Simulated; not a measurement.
# C₂H₂OS with the probe Cu+: a probe moved round a molecule

How does the energy of C₂H₂OS (SMILES S=C1CO1) with the probe Cu+ change over two coordinates at once? A grid of runs gives the map.

Program: an electronic-structure code. Level of theory: RKS PBE0-D4/def2-SVP. These are calculated values, not measurements.

### 1 The system as given

SMILES `S=C1CO1`, 6 atoms, charge 0, spin multiplicity 1.

Atoms are counted from 1 here; the program's logs count them from 0.

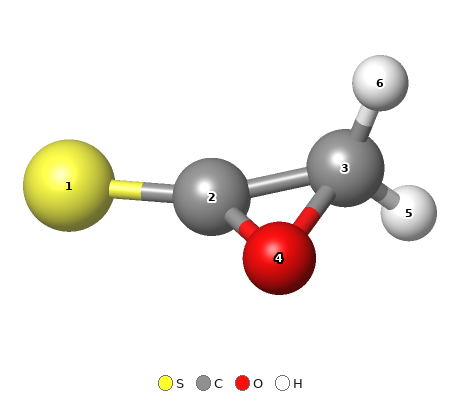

The starting geometry (sulfur yellow, carbon grey, oxygen red, hydrogen white); atoms are numbered from 1 in the order of the file.

Geometry (Å):

```csv
atom,x (Å),y (Å),z (Å)
S1,-2.11520,-0.89590,-0.45265
C2,-0.60286,-0.46255,-0.11234
C3,0.49707,0.47579,0.08502
O4,0.56845,-1.01583,0.22282
H5,1.05210,0.87597,-0.78177
H6,0.60045,1.02251,1.03892
```

This geometry comes from a loose relaxation at PBE in a small basis, which is not shown.

### 2 Relaxing the molecule

File input.yaml:

```yaml
crystal:
  periodic: [false, false, false]
  atoms:
    - { symbol: S, position_ang: [-2.1152, -0.895896, -0.452646] }
    - { symbol: C, position_ang: [-0.602859, -0.462555, -0.112338] }
    - { symbol: C, position_ang: [0.497068, 0.475794, 0.085018] }
    - { symbol: O, position_ang: [0.56845, -1.015831, 0.222819] }
    - { symbol: H, position_ang: [1.052096, 0.87597, -0.781765] }
    - { symbol: H, position_ang: [0.600447, 1.022509, 1.038922] }
basis:
  gaussian: { orbitals: def2-SVP }
hamiltonian:
  xc: pbe0
  dispersion: d4
output:
  forces: true
relax:
  f_tol: 0.003
  max_steps: 120
```

Launch:

```console
> dft run input.yaml --threads 1 --pin off --max-ram 2560MiB --backend cpu --events-out ev --progress --plain --runs-dir out
```

Standard output:

```text
Warning: RAYON_NUM_THREADS=1 ignored (pool sized by the plan → 1); use --threads N
The last accepted step is kept in <dir> (removed where the run ends without a failure and the disk answers)
Engine: dft, x86_64-unknown-linux-gnu
Functional definition: PBE0
  parameter a = 0.25
  parameter kappa = 0.804
  parameter beta = 0.06672455060314922
  exchange = (1 - a)*pbe_x(kappa = kappa, mu = beta*pi^2/3) + a*exact_x
  correlation = pbe_c(beta = beta)
750 factors; integrals over basis functions are off by at most 3.3e-4 eV
mean field evaluation 1: about -14970.3272 eV, gradient 2.7e1 eV
mean field evaluation 2: about -14967.8806 eV, gradient 4.3e1 eV
mean field evaluation 4: about -14972.0076 eV, gradient 2.1e0 eV
mean field evaluation 8: about -14972.0442 eV, gradient 5.6e-2 eV
mean field -14972.04421971 eV, -550.2124766583 hartree, gradient 8.4e-5 eV, S^2 0.000000; 0 other end points of the search recorded, 0 dependent functions left out
the calculation of the forces begins
reference -14972.04423673 eV, -550.2124772836 hartree; 19, 19 occupied and 51, 51 virtual orbitals, 750 factors
relax step   1: F+E_penalty+E_count = -14972.13464817 eV  Δ(F+E_penalty+E_count) = +0.000e0 eV  max|allowed force component| = 9.760e-1 eV/Å  Δτ_max = 0.0000 Å  (25 SCF iters, accepted)
these checks for a lower state are left out or cut short: starts, cluster_reference, orbital_swaps, neighbouring_geometries, increment
750 factors; integrals over basis functions are off by at most 3.1e-4 eV
mean field evaluation 16: about -14972.0354 eV, gradient 1.2e0 eV
mean field -14972.06683759 eV, -550.2133078500 hartree, gradient 2.6e-5 eV, S^2 0.000000; 0 other end points of the search recorded, 0 dependent functions left out
the calculation of the forces begins
reference -14972.06685456 eV, -550.2133084738 hartree; 19, 19 occupied and 51, 51 virtual orbitals, 750 factors
relax step   2: F+E_penalty+E_count = -14972.15750144 eV  Δ(F+E_penalty+E_count) = -2.285e-2 eV  max|allowed force component| = 5.163e-1 eV/Å  Δτ_max = 0.0134 Å  (31 SCF iters, accepted)
these checks for a lower state are left out or cut short: starts, cluster_reference, orbital_swaps, neighbouring_geometries, increment
750 factors; integrals over basis functions are off by at most 3.2e-4 eV
mean field -14972.07220076 eV, -550.2135049428 hartree, gradient 2.6e-5 eV, S^2 0.000000; 0 other end points of the search recorded, 0 dependent functions left out
the calculation of the forces begins
reference -14972.07221772 eV, -550.2135055662 hartree; 19, 19 occupied and 51, 51 virtual orbitals, 750 factors
relax step   3: F+E_penalty+E_count = -14972.16299768 eV  Δ(F+E_penalty+E_count) = -5.496e-3 eV  max|allowed force component| = 7.431e-2 eV/Å  Δτ_max = 0.0102 Å  (31 SCF iters, accepted)
these checks for a lower state are left out or cut short: starts, cluster_reference, orbital_swaps, neighbouring_geometries, increment
750 factors; integrals over basis functions are off by at most 3.2e-4 eV
mean field evaluation 32: about -14972.0724 eV, gradient 7.3e-5 eV
mean field -14972.07235362 eV, -550.2135105604 hartree, gradient 1.2e-5 eV, S^2 0.000000; 0 other end points of the search recorded, 0 dependent functions left out
the calculation of the forces begins
reference -14972.07237059 eV, -550.2135111840 hartree; 19, 19 occupied and 51, 51 virtual orbitals, 750 factors
relax step   4: F+E_penalty+E_count = -14972.16313673 eV  Δ(F+E_penalty+E_count) = -1.390e-4 eV  max|allowed force component| = 3.629e-2 eV/Å  Δτ_max = 0.0010 Å  (24 SCF iters, accepted)
these checks for a lower state are left out or cut short: starts, cluster_reference, orbital_swaps, neighbouring_geometries, increment
750 factors; integrals over basis functions are off by at most 3.2e-4 eV
mean field -14972.07239833 eV, -550.2135122033 hartree, gradient 1.4e-5 eV, S^2 0.000000; 0 other end points of the search recorded, 0 dependent functions left out
the calculation of the forces begins
reference -14972.07241530 eV, -550.2135128271 hartree; 19, 19 occupied and 51, 51 virtual orbitals, 750 factors
relax step   5: F+E_penalty+E_count = -14972.16316758 eV  Δ(F+E_penalty+E_count) = -3.085e-5 eV  max|allowed force component| = 7.275e-3 eV/Å  Δτ_max = 0.0016 Å  (24 SCF iters, accepted)
these checks for a lower state are left out or cut short: starts, cluster_reference, orbital_swaps, neighbouring_geometries, increment
750 factors; integrals over basis functions are off by at most 3.2e-4 eV
mean field -14972.07240158 eV, -550.2135123231 hartree, gradient 2.3e-5 eV, S^2 0.000000; 0 other end points of the search recorded, 0 dependent functions left out
the calculation of the forces begins
reference -14972.07241856 eV, -550.2135129469 hartree; 19, 19 occupied and 51, 51 virtual orbitals, 750 factors
relax step   6: F+E_penalty+E_count = -14972.16317415 eV  Δ(F+E_penalty+E_count) = -6.567e-6 eV  max|allowed force component| = 4.935e-3 eV/Å  Δτ_max = 0.0007 Å  (21 SCF iters, accepted)
these checks for a lower state are left out or cut short: starts, cluster_reference, orbital_swaps, neighbouring_geometries, increment
750 factors; integrals over basis functions are off by at most 3.2e-4 eV
mean field -14972.07240257 eV, -550.2135123593 hartree, gradient 1.4e-5 eV, S^2 0.000000; 0 other end points of the search recorded, 0 dependent functions left out
the calculation of the forces begins
reference -14972.07241955 eV, -550.2135129832 hartree; 19, 19 occupied and 51, 51 virtual orbitals, 750 factors
relax step   7: F+E_penalty+E_count = -14972.16317499 eV  Δ(F+E_penalty+E_count) = -8.391e-7 eV  max|allowed force component| = 9.881e-4 eV/Å  Δτ_max = 0.0003 Å  (20 SCF iters, accepted)
750 factors; integrals over basis functions are off by at most 3.2e-4 eV
mean field evaluation 64: about -14972.0724 eV, gradient 8.5e-5 eV
mean field -14972.07240257 eV, -550.2135123593 hartree, gradient 1.4e-5 eV, S^2 0.000000; 1 other end points of the search recorded, 0 dependent functions left out
the calculation of the forces begins
reference -14972.07241955 eV, -550.2135129832 hartree; 19, 19 occupied and 51, 51 virtual orbitals, 750 factors
Total energy: -14972.16319197 eV, -550.2168488080 hartree
Atom 0 at    -2.097325    -0.890751    -0.448623 Å, force     0.000382     0.000007     0.000055 eV/Å
Atom 1 at    -0.596758    -0.458795    -0.111124 Å, force    -0.000988     0.000280    -0.000043 eV/Å
Atom 2 at     0.497129     0.466808     0.085758 Å, force     0.000295     0.000476     0.000067 eV/Å
Atom 3 at     0.558671    -0.997046     0.218873 Å, force     0.000590     0.000077    -0.000036 eV/Å
Atom 4 at     1.043167     0.867201    -0.775498 Å, force    -0.000019    -0.000474    -0.000130 eV/Å
Atom 5 at     0.595119     1.012574     1.030625 Å, force    -0.000260    -0.000366     0.000087 eV/Å
Dipole moment:     0.372691     0.447582     0.056430 e Å
```

Wall time 8.9 s (1 thread of Intel Xeon 6975P-C (Granite Rapids), shared host); peak memory 0.15 GiB.

Step by step:

| step | energy from step 1 (eV) | largest force component (eV/Å) |
| --- | --- | --- |
| 1 | 0.0000 | 0.9760 |
| 2 | -0.0229 | 0.5163 |
| 3 | -0.0284 | 0.0743 |
| 4 | -0.0285 | 0.0363 |
| 5 | -0.0285 | 0.0073 |
| 6 | -0.0285 | 0.0049 |
| 7 | -0.0285 | 0.0010 |

Bonds that changed most:

```csv
bond,before (Å),after (Å),change (Å)
C3–O4,1.500,1.471,-0.028
C2–O4,1.338,1.317,-0.021
C2–C3,1.459,1.446,-0.013
S1–C2,1.610,1.598,-0.012
C3–H6,1.104,1.096,-0.009
C3–H5,1.104,1.096,-0.009
```

### 3 Reference: Cu+ by itself

File input.yaml:

```yaml
crystal:
  periodic: [false, false, false]
  atoms:
    - { symbol: Cu, position_ang: [0.0, 0.0, 0.0] }
total_charge: 1
basis:
  gaussian: { orbitals: def2-SVP }
hamiltonian:
  xc: pbe0
```

Launch:

```console
> dft run input.yaml --threads 1 --pin off --max-ram 2560MiB --backend cpu --events-out ev --progress --plain --runs-dir out
```

Standard output:

```text
Warning: RAYON_NUM_THREADS=1 ignored (pool sized by the plan → 1); use --threads N
[... 7 set-up lines as earlier in the session ...]
237 factors; integrals over basis functions are off by at most 2.1e-4 eV
mean field evaluation 1: about -44597.8438 eV, gradient 1.1e2 eV
mean field evaluation 2: about -43923.6162 eV, gradient 1.3e-2 eV
mean field evaluation 4: about -44511.1354 eV, gradient 1.7e2 eV
mean field evaluation 8: about -44619.0935 eV, gradient 8.8e-3 eV
mean field -44619.09347033 eV, -1639.7214411268 hartree, gradient 2.5e-5 eV, S^2 0.000000; 0 other end points of the search recorded, 0 dependent functions left out
reference -44619.09347346 eV, -1639.7214412420 hartree; 14, 14 occupied and 17, 17 virtual orbitals, 237 factors
Total energy: -44619.09347346 eV, -1639.7214412420 hartree
```

It took 0.25 s on 1 thread of Intel Xeon 6975P-C (Granite Rapids), shared host; peak memory 0.087 GiB.

### 4 Plan of the scan

The probe is moved over the plane through the molecule's long axis and the normal of its main plane (x and y are the axes of that plane, centred on the molecule).

The axes are (1) x of the probe's Cu atom: 13 values from −4.92 Å; (2) z of the probe's Cu atom: 11 values from −4.10 Å.

Nothing else is relaxed (molecule and probe rigid). Energies count from molecule and probe far apart, each relaxed in its own basis (no counterpoise correction). Points are written as (first, second).

The probe Cu+ moves over a plane: the plane through the molecule's long axis and the normal of its main plane. The molecule is turned into the frame of its main axes, as the inputs below show.

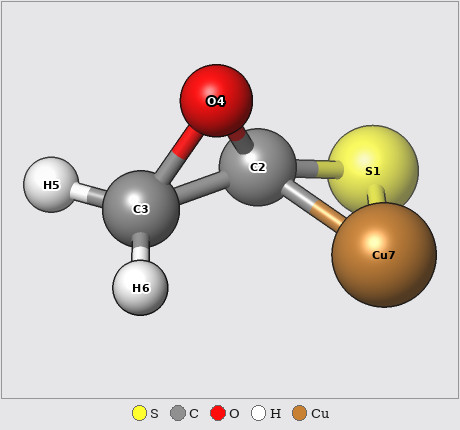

The geometry at (0.82 Å, −1.64 Å).

Of the runs on the grid, 2 are shown in the steps below; the others differ only in the two coordinates.

### 5 The run at (1.64 Å, −2.46 Å)

File input.yaml:

```yaml
crystal:
  periodic: [false, false, false]
  atoms:
    - { symbol: S, position_ang: [1.780718, 0.052329, -3.0e-06] }
    - { symbol: C, position_ang: [0.183189, 0.062021, 7.0e-06] }
    - { symbol: C, position_ang: [-1.132527, 0.66284, -2.0e-06] }
    - { symbol: O, position_ang: [-0.831381, -0.77719, -2.0e-06] }
    - { symbol: H, position_ang: [-1.569472, 1.034759, 0.933266] }
    - { symbol: H, position_ang: [-1.569504, 1.034721, -0.933271] }
    - { symbol: Cu, position_ang: [1.64, 0.0, -2.46] }
total_charge: 1
basis:
  gaussian: { orbitals: def2-SVP }
hamiltonian:
  xc: pbe0
  dispersion: d4
output:
  forces: true
```

Launch:

```console
> dft run input.yaml --threads 1 --pin off --max-ram 2560MiB --backend cpu --events-out ev --progress --plain --runs-dir out
```

Standard output:

```text
Warning: RAYON_NUM_THREADS=1 ignored (pool sized by the plan → 1); use --threads N
[... 7 set-up lines as earlier in the session ...]
1033 factors; integrals over basis functions are off by at most 1.2e-3 eV
mean field evaluation 1: about -59578.8087 eV, gradient 9.0e1 eV
mean field evaluation 2: about -59406.3074 eV, gradient 3.5e2 eV
mean field evaluation 4: about -59590.9902 eV, gradient 2.9e1 eV
mean field evaluation 8: about -59592.5627 eV, gradient 1.4e0 eV
mean field evaluation 16: about -59592.7615 eV, gradient 2.0e-3 eV
mean field -59592.76148813 eV, -2189.9935912641 hartree, gradient 2.5e-5 eV, S^2 0.000000; 0 other end points of the search recorded, 0 dependent functions left out
the calculation of the forces begins
reference -59592.76154117 eV, -2189.9935932136 hartree; 33, 33 occupied and 68, 68 virtual orbitals, 1033 factors
Total energy: -59592.90724492 eV, -2189.9989477274 hartree
Atom 0 at     1.780718     0.052329    -0.000003 Å, force     1.810015    -0.130305    -0.861806 eV/Å
Atom 1 at     0.183189     0.062021     0.000007 Å, force    -3.094531    -0.609726    -0.384012 eV/Å
Atom 2 at    -1.132527     0.662840    -0.000002 Å, force    -0.041080     0.360383     0.169706 eV/Å
Atom 3 at    -0.831381    -0.777190    -0.000002 Å, force     1.226920     0.372858     0.072227 eV/Å
Atom 4 at    -1.569472     1.034759     0.933266 Å, force     0.002678    -0.000074     0.021405 eV/Å
Atom 5 at    -1.569504     1.034721    -0.933271 Å, force    -0.027577     0.016596    -0.001174 eV/Å
Atom 6 at     1.640000     0.000000    -2.460000 Å, force     0.123575    -0.009731     0.983654 eV/Å
Dipole moment:    -0.183007     0.354763    -0.737406 e Å
```

Wall time 3 s (1 thread of Intel Xeon 6975P-C (Granite Rapids), shared host); peak memory 0.23 GiB.

That is −159 kJ/mol from the zero.

### 6 Grid point (0.82 Å, −1.64 Å)

Changes to input.yaml since step 5:

```diff
@@ -9,3 +9,3 @@
     - { symbol: H, position_ang: [-1.569504, 1.034721, -0.933271] }
-    - { symbol: Cu, position_ang: [1.64, 0.0, -2.46] }
+    - { symbol: Cu, position_ang: [0.82, 0.0, -1.64] }
 total_charge: 1
```

Launch:

```console
> dft run input.yaml --threads 1 --pin off --max-ram 2560MiB --backend cpu --events-out ev --progress --plain --runs-dir out
```

Standard output:

```text
Warning: RAYON_NUM_THREADS=1 ignored (pool sized by the plan → 1); use --threads N
[... 7 set-up lines as earlier in the session ...]
1029 factors; integrals over basis functions are off by at most 1.2e-3 eV
mean field evaluation 1: about -59575.7947 eV, gradient 9.2e1 eV
mean field evaluation 2: about -59406.8592 eV, gradient 3.5e2 eV
mean field evaluation 4: about -59588.5632 eV, gradient 3.8e1 eV
mean field evaluation 8: about -59591.0372 eV, gradient 1.0e0 eV
mean field evaluation 16: about -59591.2715 eV, gradient 3.5e-4 eV
mean field -59591.27150611 eV, -2189.9388354349 hartree, gradient 7.7e-5 eV, S^2 0.000000; 0 other end points of the search recorded, 0 dependent functions left out
the calculation of the forces begins
reference -59591.27155681 eV, -2189.9388372983 hartree; 33, 33 occupied and 68, 68 virtual orbitals, 1029 factors
Total energy: -59591.42117952 eV, -2189.9443358314 hartree
Atom 0 at     1.780718     0.052329    -0.000003 Å, force     5.462195     0.098399     5.310477 eV/Å
Atom 1 at     0.183189     0.062021     0.000007 Å, force    -3.787026     0.373261     2.764443 eV/Å
Atom 2 at    -1.132527     0.662840    -0.000002 Å, force    -0.260769     0.316911     0.530959 eV/Å
Atom 3 at    -0.831381    -0.777190    -0.000002 Å, force    -0.137899    -0.464818     0.238785 eV/Å
Atom 4 at    -1.569472     1.034759     0.933266 Å, force    -0.030201     0.012797     0.003268 eV/Å
Atom 5 at    -1.569504     1.034721    -0.933271 Å, force    -0.145763     0.071924    -0.004224 eV/Å
Atom 6 at     0.820000     0.000000    -1.640000 Å, force    -1.100537    -0.408475    -8.843708 eV/Å
Dipole moment:    -0.365058     0.363497    -0.540906 e Å
```

Run time: 3.2 s. Hardware: 1 thread of Intel Xeon 6975P-C (Granite Rapids), shared host; peak memory 0.24 GiB.

Energy on the map's scale: −16 kJ/mol.

### 7 All points together

59 points were computed, 54 more follow by symmetry, and 30 have no value (skipped by design, atoms too close, or no result). Energies in kJ/mol, from molecule and probe far apart, each relaxed in its own basis (no counterpoise correction):

| z of the probe's Cu atom (Å) ↓, x of the probe's Cu atom (Å) → | −4.92 | −4.10 | −3.28 | −2.46 | −1.64 | −0.82 | 0.00 | 0.82 | 1.64 | 2.46 | 3.28 | 4.10 | 4.92 |
| --- | --- | --- | --- | --- | --- | --- | --- | --- | --- | --- | --- | --- | --- |
| 4.10 | 1 | 2 | 3 | 2 | 1 | −4 | −13 | −24 | −31 | −32 | −28 | −23 | −20 |
| 3.28 | 2 | 3 | 0 | −3 | −8 | −17 | −37 | −62 | −78 | −74 | −56 | −38 | −26 |
| 2.46 | 3 | 0 | −10 | −25 | −34 | −50 | −85 | −132 | −159 | −150 | −110 | −65 | −37 |
| 1.64 | 2 | −7 | −30 | −24 | – | 149 | – | −16 | – | – | −159 | −101 | −51 |
| 0.82 | 0 | −14 | −45 | 128 | – | – | – | – | – | – | – | −126 | −63 |
| 0.00 | −1 | −17 | −49 | – | – | – | – | – | – | – | – | −130 | −68 |
| −0.82 | 0 | −14 | −45 | 128 | – | – | – | – | – | – | – | −126 | −63 |
| −1.64 | 2 | −7 | −30 | −24 | – | 149 | – | −16 | – | – | −159 | −101 | −51 |
| −2.46 | 3 | 0 | −10 | −25 | −34 | −50 | −85 | −132 | −159 | −150 | −110 | −65 | −37 |
| −3.28 | 2 | 3 | 0 | −3 | −8 | −17 | −37 | −62 | −78 | −74 | −56 | −38 | −26 |
| −4.10 | 1 | 2 | 3 | 2 | 1 | −4 | −13 | −24 | −31 | −32 | −28 | −23 | −20 |

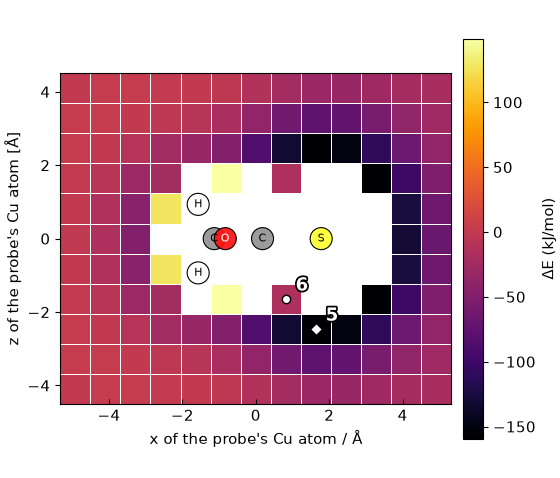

The map; numbers mark the steps of this session that print a point's run. The picture shows one coloured cell a grid point, labelled circles for the molecule's atoms, projected on the plane, blanks where no value was computed.

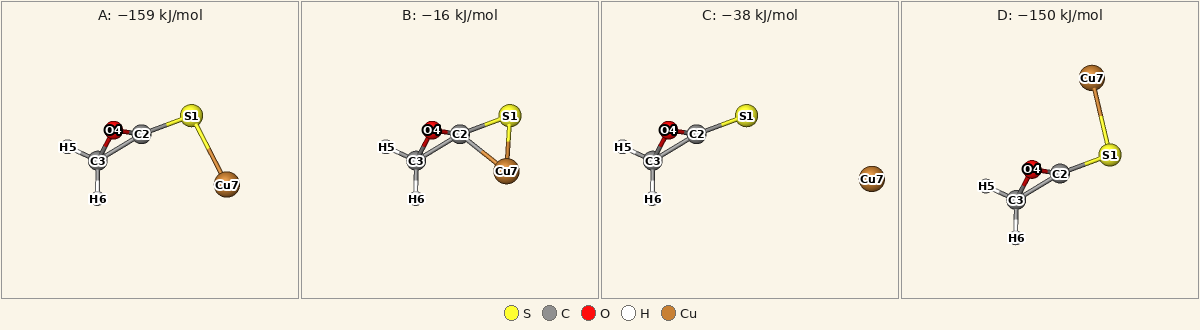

Structures on the grid, at one scale: A at (1.64 Å, −2.46 Å); B at (0.82 Å, −1.64 Å); C at (4.10 Å, −3.28 Å); D at (2.46 Å, 2.46 Å).

On the same grid, charge on the probe (e):

| z of the probe's Cu atom (Å) ↓, x of the probe's Cu atom (Å) → | −4.92 | −4.10 | −3.28 | −2.46 | −1.64 | −0.82 | 0.00 | 0.82 | 1.64 | 2.46 | 3.28 | 4.10 | 4.92 |
| --- | --- | --- | --- | --- | --- | --- | --- | --- | --- | --- | --- | --- | --- |
| 4.10 | 0.85 | 0.86 | 0.88 | 0.89 | 0.91 | 0.93 | 0.93 | 0.93 | 0.93 | 0.93 | 0.93 | 0.92 | 0.90 |
| 3.28 | 0.86 | 0.87 | 0.89 | 0.91 | 0.95 | 0.95 | 0.91 | 0.86 | 0.84 | 0.86 | 0.90 | 0.94 | 0.92 |
| 2.46 | 0.86 | 0.88 | 0.89 | 0.88 | 0.86 | 0.85 | 0.81 | 0.74 | 0.70 | 0.74 | 0.82 | 0.90 | 0.95 |
| 1.64 | 0.87 | 0.88 | 0.86 | 0.77 | – | 0.71 | – | 0.67 | – | – | 0.70 | 0.86 | 0.94 |
| 0.82 | 0.87 | 0.88 | 0.81 | 0.80 | – | – | – | – | – | – | – | 0.82 | 0.94 |
| 0.00 | 0.87 | 0.88 | 0.79 | – | – | – | – | – | – | – | – | 0.80 | 0.94 |
| −0.82 | 0.87 | 0.88 | 0.81 | 0.80 | – | – | – | – | – | – | – | 0.82 | 0.94 |
| −1.64 | 0.87 | 0.88 | 0.86 | 0.77 | – | 0.71 | – | 0.67 | – | – | 0.70 | 0.86 | 0.94 |
| −2.46 | 0.86 | 0.88 | 0.89 | 0.88 | 0.86 | 0.85 | 0.81 | 0.74 | 0.70 | 0.74 | 0.82 | 0.90 | 0.95 |
| −3.28 | 0.86 | 0.87 | 0.89 | 0.91 | 0.95 | 0.95 | 0.91 | 0.86 | 0.84 | 0.86 | 0.90 | 0.94 | 0.92 |
| −4.10 | 0.85 | 0.86 | 0.88 | 0.89 | 0.91 | 0.93 | 0.93 | 0.93 | 0.93 | 0.93 | 0.93 | 0.92 | 0.90 |

### 8 What came out

| quantity | value |
| --- | --- |
| lowest point | (1.64 Å, −2.46 Å) [nearest 1 S at 2.46 Å], −159 kJ/mol |
| highest computed point (blank points may lie higher) | (−0.82 Å, −1.64 Å), 308 kJ/mol above the lowest |
| charge on the probe (e) | 0.67 at (0.82 Å, −1.64 Å) to 0.95 at (−0.82 Å, −3.28 Å); 0.70 at the lowest point |
| time for the whole task | 4.2 min on 1 thread, shared host |

**Reading.** The lowest computed point is at (1.64 Å, −2.46 Å) [nearest 1 S at 2.46 Å], −159 kJ/mol from molecule and probe far apart, each relaxed in its own basis (no counterpoise correction). The grid is coarse, so the true minimum lies between grid points and may sit elsewhere than the lowest one. The highest computed point, (−0.82 Å, −1.64 Å) [nearest 1 H at 1.46 Å], lies 308 kJ/mol above the lowest. Between some neighbouring points the energy changes steeply; a change of electronic state there was not ruled out. Without a counterpoise correction the wells come out somewhat too deep.
